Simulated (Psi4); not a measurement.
**SiN2H6 (charge +1): single-point calculation**

- system: SiN2H6, charge +1, multiplicity 2
- method: r2SCAN/cc-pVTZ, UKS (Psi4 1.11)

The geometry is that of the parent species in another charge or spin state. The geometry comes from this level: PBE0-D4/def2-TZVP.

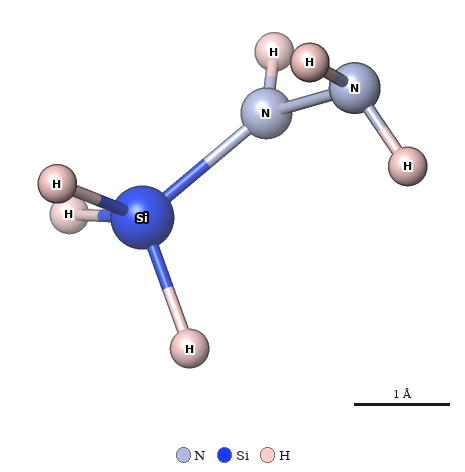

*The structure as given in the input (ball-and-stick view, seen at a tilt).*

Bond lengths as drawn: H–N 1.00 to 1.01 Å, H–Si 1.49 Å, N–N 1.41 Å and N–Si 1.71 Å.

Results in brief

```json
{"quantity": "outcome", "value": "converged"}
{"quantity": "total energy", "value": "−402.203670 hartree"}
{"quantity": "basis functions", "value": "178"}
{"quantity": "⟨S²⟩", "value": "0.759"}
{"quantity": "hardware", "value": "1 thread of Intel Xeon @ 2.90GHz (Ice Lake), 16 GiB of memory available, shared host"}
{"quantity": "wall time", "value": "4.8 min"}
{"quantity": "peak memory", "value": "1.5 GiB"}
```

Input (job.inp)
```
memory 1600 MB

molecule molecule1 {
  1 2
  N     -1.05597896     1.74799667    -2.27352950
  N     -0.53951681     1.33830404     0.30178926
  Si     0.77176415    -1.39197226     1.45036480
  H      0.50625763     1.43864850    -3.34009093
  H     -2.43869156     0.56238249    -2.86406891
  H     -0.71337161     2.92775268     1.32620979
  H      3.26771441    -1.96531517     0.26380577
  H     -0.88779333    -3.60427464     0.91557231
  H      1.08942711    -1.05314437     4.21975844
  units au
  symmetry c1
}

set {
  basis                cc-pVTZ
  reference            uks
  puream               true
  scf_type             df
  dft_radial_points    99
  dft_spherical_points 590
  maxiter              100
}

e_tot, wfn = energy("r2scan", return_wfn=True)
```

Launch command:
```bash
psi4 job.inp job.out -n 1
```

Log
```
Psi4 1.11 release

   => Loading Basis Set <=

    Name: CC-PVTZ
    Role: ORBITAL
    Keyword: BASIS

         ---------------------------------------------------------
                                   SCF
                              UKS Reference
                        1 Threads,   1525 MiB Core
         ---------------------------------------------------------

  ==> Geometry <==

    Molecular point group: c1
    Full point group: C1

    Geometry (in Bohr), charge = 1, multiplicity = 2:

       Center              X                  Y                   Z               Mass
    ------------   -----------------  -----------------  -----------------  -----------------
         N           -1.057264313080     1.706607264316    -2.491030456802    14.003074004430
         N           -0.540802163080     1.296914634316     0.084288303198    14.003074004430
         SI           0.770478796920    -1.433361665684     1.232863843198    27.976926534650
         H            0.504972276920     1.397259094316    -3.557591886802     1.007825032230
         H           -2.439976913080     0.520993084316    -3.081569866802     1.007825032230
         H           -0.714656963080     2.886363274316     1.108708833198     1.007825032230
         H            3.266429056920    -2.006704575684     0.046304813198     1.007825032230
         H           -0.889078683080    -3.645664045684     0.698071353198     1.007825032230
         H            1.088141756920    -1.094533775684     4.002257483198     1.007825032230

  Running in c1 symmetry.

  Rotational constants: A =      1.03548  B =      0.18037  C =      0.16652 [cm^-1]
  Rotational constants: A =  31042.91011  B =   5407.44980  C =   4992.13333 [MHz]
  Nuclear repulsion =  117.177655580685695

  Charge       = 1
  Multiplicity = 2
  Electrons    = 33
  Nalpha       = 17
  Nbeta        = 16

  ==> Algorithm <==

  SCF Algorithm Type is DF.
  DIIS enabled.
  MOM disabled.
  Fractional occupation disabled.
  Guess Type is SAD.
  Energy threshold   = 1.00e-06
  Density threshold  = 1.00e-06
  Integral threshold = 1.00e-12

  ==> Primary Basis <==

  Basis Set: CC-PVTZ
    Blend: CC-PVTZ
    Number of shells: 68
    Number of basis functions: 178
    Number of Cartesian functions: 199
    Spherical Harmonics?: true
    Max angular momentum: 3

  ==> DFT Potential <==

   => LibXC <=

    Version 7.1.2

   => Composite Functional: R2SCAN <=

    r2SCAN Meta-GGA XC Functional  (0.1021/acs.jpclett.0c02405)

    Deriv               =              1
    GGA                 =           TRUE
    Meta                =           TRUE

    Exchange Hybrid     =          FALSE
    MP2 Hybrid          =          FALSE

   => Exchange Functionals <=

    1.0000   XC_MGGA_X_R2SCAN

   => Correlation Functionals <=

    1.0000   XC_MGGA_C_R2SCAN

   => LibXC Density Thresholds  <==

    XC_MGGA_C_R2SCAN:  1.00E-15
    XC_MGGA_X_R2SCAN:  1.00E-11

   => Molecular Quadrature <=

    Radial Scheme          =       TREUTLER
    Pruning Scheme         =           NONE
    Nuclear Scheme         =       TREUTLER

    Blocking Scheme        =         OCTREE
    BS radius alpha        =              1
    Pruning alpha          =              1
    Radial Points          =             99
    Spherical Points       =            590
    Total Points           =         499542
    Total Blocks           =           3558
    Max Points             =            256
    Max Functions          =            178
    Weights Tolerance      =       1.00E-15

   => Loading Basis Set <=

    Name: (CC-PVTZ AUX)
    Role: JKFIT
    Keyword: DF_BASIS_SCF

  ==> Integral Setup <==

  DFHelper Memory: AOs need 0.115 GiB; user supplied 0.115 GiB.
  SCF_SUBTYPE=INCORE selected. In-core MEM_DF algorithm will be used.
  Using in-core AOs.

  ==> MemDFJK: Density-Fitted J/K Matrices <==

    J tasked:                   Yes
    K tasked:                    No
    wK tasked:                   No
    Memory [MiB]:               117
    Algorithm:                 Core
    Schwarz Cutoff:           1E-12
    Mask sparsity (%):       1.6854
    Fitting Condition:        1E-10

   => Auxiliary Basis Set <=

  Basis Set: (CC-PVTZ AUX)
    Blend: CC-PVTZ-JKFIT
    Number of shells: 147
    Number of basis functions: 459
    Number of Cartesian functions: 547
    Spherical Harmonics?: true
    Max angular momentum: 4

  Cached 20.0% of DFT collocation blocks in 1.016 [GiB].

  Minimum eigenvalue in the overlap matrix is 8.7292348251E-04.
  Reciprocal condition number of the overlap matrix is 1.3189205167E-04.
    Using symmetric orthogonalization.

  ==> Pre-Iterations <==

  SCF Guess: Superposition of Atomic Densities via on-the-fly atomic UHF (no occupation information).

   -------------------------
    Irrep   Nso     Nmo
   -------------------------
     A        178     178
   -------------------------
    Total     178     178
   -------------------------

  ==> Iterations <==

                           Total Energy        Delta E     RMS |[F,P]|

   @DF-UKS iter SAD:  -402.10642203554880   -4.02106e+02   0.00000e+00
   @DF-UKS iter   1:  -402.00357046649054    1.02852e-01   3.92054e-03 DIIS/ADIIS
   @DF-UKS iter   2:  -401.50116662086930    5.02404e-01   6.39867e-03 DIIS/ADIIS
   @DF-UKS iter   3:  -402.14271865279250   -6.41552e-01   2.06397e-03 DIIS/ADIIS
   @DF-UKS iter   4:  -402.08651178227882    5.62069e-02   2.61023e-03 DIIS/ADIIS
   @DF-UKS iter   5:  -402.18739405173523   -1.00882e-01   1.02251e-03 DIIS/ADIIS
   @DF-UKS iter   6:  -402.19625488744560   -8.86084e-03   7.07196e-04 DIIS/ADIIS
   @DF-UKS iter   7:  -402.20160706117986   -5.35217e-03   3.14367e-04 DIIS/ADIIS
   @DF-UKS iter   8:  -402.20332678497880   -1.71972e-03   1.49598e-04 DIIS/ADIIS
   @DF-UKS iter   9:  -402.20365362858212   -3.26844e-04   2.64976e-05 DIIS
   @DF-UKS iter  10:  -402.20366813746290   -1.45089e-05   7.19938e-06 DIIS
   @DF-UKS iter  11:  -402.20366984928410   -1.71182e-06   2.50094e-06 DIIS
   @DF-UKS iter  12:  -402.20367014725622   -2.97972e-07   1.10459e-06 DIIS
   @DF-UKS iter  13:  -402.20367022447033   -7.72141e-08   6.67623e-07 DIIS
  Energy and wave function converged.

  ==> Post-Iterations <==

   Electrons on quadrature grid:
      Nalpha   =   17.0000003780 ; deviation = 3.780e-07
      Nbeta    =   16.0000004682 ; deviation = 4.682e-07
      Ntotal   =   33.0000008462 ; deviation = 8.462e-07

   @Spin Contamination Metric:   9.164014489E-03
   @S^2 Expected:                7.500000000E-01
   @S^2 Observed:                7.591640145E-01
   @S   Expected:                5.000000000E-01
   @S   Observed:                5.000000000E-01

    Orbital Energies [Eh]
    ---------------------

    Alpha Occupied:

       1A    -66.067951     2A    -14.529027     3A    -14.425426
       4A     -5.439014     5A     -3.782361     6A     -3.779251
       7A     -3.778458     8A     -1.222891     9A     -1.003071
      10A     -0.789804    11A     -0.742044    12A     -0.733030
      13A     -0.653619    14A     -0.587093    15A     -0.534556
      16A     -0.527674    17A     -0.466977

    Alpha Virtual:

      18A     -0.211627    19A     -0.181911    20A     -0.153828
      21A     -0.147417    22A     -0.113101    23A     -0.108542
      24A     -0.086307    25A     -0.084655    26A      0.007019
      27A      0.012994    28A      0.039751    29A      0.050216
      30A      0.078128    31A      0.093147    32A      0.130272
      33A      0.158782    34A      0.184668    35A      0.191018
      36A      0.211320    37A      0.245844    38A      0.249874
      39A      0.272319    40A      0.322270    41A      0.327006
      42A      0.348123    43A      0.368005    44A      0.385537
      45A      0.398225    46A      0.418090    47A      0.437039
      48A      0.480412    49A      0.493243    50A      0.516443
      51A      0.537834    52A      0.642990    53A      0.682273
      54A      0.684624    55A      0.698417    56A      0.759841
      57A      0.803683    58A      0.810690    59A      0.815796
      60A      0.820458    61A      0.874124    62A      0.896708
      63A      0.928491    64A      0.979392    65A      1.000919
      66A      1.022567    67A      1.047178    68A      1.056166
      69A      1.075793    70A      1.131875    71A      1.147529
      72A      1.166736    73A      1.171169    74A      1.232856
      75A      1.245497    76A      1.285726    77A      1.300062
      78A      1.321696    79A      1.347010    80A      1.371191
      81A      1.379476    82A      1.423857    83A      1.474065
      84A      1.487196    85A      1.591411    86A      1.618389
      87A      1.648899    88A      1.789723    89A      2.130545
      90A      2.177149    91A      2.217133    92A      2.259195
      93A      2.418199    94A      2.526047    95A      2.581485
      96A      2.619001    97A      2.663376    98A      2.698561
      99A      2.863684   100A      2.920903   101A      2.951845
     102A      2.993433   103A      3.013692   104A      3.035098
     105A      3.042961   106A      3.054633   107A      3.075931
     108A      3.092042   109A      3.132015   110A      3.181730
     111A      3.210434   112A      3.216542   113A      3.250607
     114A      3.290386   115A      3.292608   116A      3.318714
     117A      3.333484   118A      3.386519   119A      3.407297
     120A      3.422329   121A      3.448996   122A      3.491622
     123A      3.502450   124A      3.526801   125A      3.554559
     126A      3.638607   127A      3.649269   128A      3.688225
     129A      3.699215   130A      3.724504   131A      3.748223
     132A      3.758990   133A      3.777751   134A      3.817890
     135A      3.832092   136A      3.864275   137A      3.887216
     138A      3.896290   139A      3.969608   140A      3.992498
     141A      4.043206   142A      4.057975   143A      4.072351
     144A      4.109051   145A      4.135332   146A      4.141809
     147A      4.160571   148A      4.204405   149A      4.247808
     150A      4.315646   151A      4.392288   152A      4.475667
     153A      4.498119   154A      4.557457   155A      4.603613
     156A      4.635056   157A      4.682812   158A      4.715103
     159A      4.848563   160A      4.977190   161A      5.051280
     162A      5.082601   163A      5.218118   164A      5.397110
     165A      5.420959   166A      5.551287   167A      5.610196
     168A      5.664832   169A      5.745964   170A      5.774906
     171A      5.846031   172A      5.891373   173A      5.934271
     174A      6.055484   175A      6.546987   176A      6.677199
     177A     10.469522   178A     12.499167

    Beta Occupied:

       1A    -66.068354     2A    -14.508988     3A    -14.425379
       4A     -5.439307     5A     -3.782902     6A     -3.779713
       7A     -3.778870     8A     -1.194440     9A     -0.981547
      10A     -0.783077    11A     -0.732320    12A     -0.707609
      13A     -0.641477    14A     -0.542409    15A     -0.530386
      16A     -0.465318

    Beta Virtual:

      17A     -0.445264    18A     -0.206561    19A     -0.177307
      20A     -0.143210    21A     -0.136556    22A     -0.107016
      23A     -0.102127    24A     -0.080667    25A     -0.079535
      26A      0.014606    27A      0.019112    28A      0.044349
      29A      0.063442    30A      0.088866    31A      0.099035
      32A      0.143089    33A      0.164769    34A      0.192027
      35A      0.196771    36A      0.216074    37A      0.256444
      38A      0.265904    39A      0.285143    40A      0.330651
      41A      0.351076    42A      0.354242    43A      0.377727
      44A      0.391507    45A      0.403624    46A      0.427551
      47A      0.449822    48A      0.493067    49A      0.512550
      50A      0.536083    51A      0.545821    52A      0.653555
      53A      0.692323    54A      0.699767    55A      0.707921
      56A      0.769101    57A      0.813830    58A      0.819982
      59A      0.824386    60A      0.831212    61A      0.885830
      62A      0.907928    63A      0.935986    64A      0.991903
      65A      1.017887    66A      1.033459    67A      1.059238
      68A      1.068067    69A      1.088727    70A      1.149922
      71A      1.158284    72A      1.179808    73A      1.185699
      74A      1.244265    75A      1.258153    76A      1.295543
      77A      1.313103    78A      1.330499    79A      1.370404
      80A      1.382955    81A      1.392809    82A      1.437441
      83A      1.491618    84A      1.510519    85A      1.608315
      86A      1.636928    87A      1.670609    88A      1.801614
      89A      2.158383    90A      2.184604    91A      2.235921
      92A      2.286776    93A      2.418548    94A      2.540460
      95A      2.590928    96A      2.646519    97A      2.700684
      98A      2.751283    99A      2.873442   100A      2.933357
     101A      2.965438   102A      3.022077   103A      3.031660
     104A      3.045068   105A      3.062629   106A      3.073992
     107A      3.094930   108A      3.117549   109A      3.156131
     110A      3.202785   111A      3.233007   112A      3.238230
     113A      3.272332   114A      3.310247   115A      3.317231
     116A      3.337915   117A      3.353055   118A      3.408912
     119A      3.436814   120A      3.456066   121A      3.480332
     122A      3.515838   123A      3.528358   124A      3.543762
     125A      3.590872   126A      3.652582   127A      3.672306
     128A      3.713027   129A      3.732966   130A      3.742388
     131A      3.770192   132A      3.787920   133A      3.803575
     134A      3.839104   135A      3.855110   136A      3.897100
     137A      3.911080   138A      3.923478   139A      3.979479
     140A      4.025720   141A      4.060646   142A      4.084245
     143A      4.095619   144A      4.132558   145A      4.167715
     146A      4.174440   147A      4.189277   148A      4.236929
     149A      4.271481   150A      4.344547   151A      4.417205
     152A      4.490889   153A      4.552962   154A      4.604587
     155A      4.637351   156A      4.693548   157A      4.700699
     158A      4.729129   159A      4.882284   160A      4.993804
     161A      5.073944   162A      5.120892   163A      5.226079
     164A      5.412951   165A      5.441045   166A      5.567108
     167A      5.622965   168A      5.686402   169A      5.751100
     170A      5.781406   171A      5.868347   172A      5.915515
     173A      5.955821   174A      6.061168   175A      6.555642
     176A      6.701830   177A     10.489843   178A     12.513748

    Final Occupation by Irrep:
              A
    DOCC [    16 ]
    SOCC [     1 ]
    NA   [    17 ]
    NB   [    16 ]

  @DF-UKS Final Energy:  -402.20367022447033

   => Energetics <=

    Nuclear Repulsion Energy =            117.1776555806856948
    One-Electron Energy =                -777.7852831677737413
    Two-Electron Energy =                 295.0239873051638710
    DFT Exchange-Correlation Energy =     -36.6200299425461964
    Empirical Dispersion Energy =           0.0000000000000000
    VV10 Nonlocal Energy =                  0.0000000000000000
    Total Energy =                       -402.2036702244703292

  UHF NO Occupations:
  HONO-2 :   15  A 1.9988007
  HONO-1 :   16  A 1.9977040
  HONO-0 :   17  A 1.0000000
  LUNO+0 :   18  A 0.0022960
  LUNO+1 :   19  A 0.0011993
  LUNO+2 :   20  A 0.0004450
  LUNO+3 :   21  A 0.0002593

Computation Completed

Properties will be evaluated at   0.000000,   0.000000,   0.000000 [a0]

Properties computed using the SCF density matrix

 Multipole Moments:

 ------------------------------------------------------------------------------------
     Multipole            Electronic (a.u.)      Nuclear  (a.u.)        Total (a.u.)
 ------------------------------------------------------------------------------------

 L = 1.  Multiply by 2.5417464519 to convert [e a0] to [Debye]
 Dipole X            :         -0.4117059            0.4160684            0.0043625
 Dipole Y            :          1.0030554           -0.9846970            0.0183584
 Dipole Z            :          0.1951873           -0.3709205           -0.1757333
 Magnitude           :                                                    0.1767435

 ------------------------------------------------------------------------------------

	total time  =        288 seconds =       4.80 minutes

    Psi4 run time: 0:04:47.22
```
